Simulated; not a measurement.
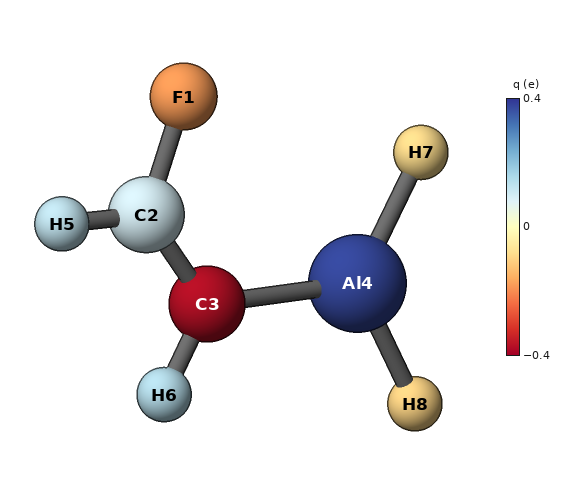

Atoms are coloured by their Mulliken charges. The computed structure is the end point of a PBE0-D4/def2-TZVP optimisation. No frequency run is at hand to confirm it as a minimum. Properties computed with RKS PBE0-D4/def2-TZVP.

List the Mulliken charges.

```json
{"atom": "F1", "value (e)": "−0.18"}
{"atom": "C2", "value (e)": "0.09"}
{"atom": "C3", "value (e)": "−0.37"}
{"atom": "Al4", "value (e)": "0.37"}
{"atom": "H5", "value (e)": "0.12"}
{"atom": "H6", "value (e)": "0.14"}
{"atom": "H7", "value (e)": "−0.08"}
{"atom": "H8", "value (e)": "−0.10"}
```

Mulliken values depend strongly on the basis set and can even reverse the polarity of a bond.

Timing: the PBE0-D4/def2-TZVP run behind this (8 atoms in its input) took 23 s on 2 threads of Arm Neoverse V1. The host was shared, so the time is rough. The program was a development build.
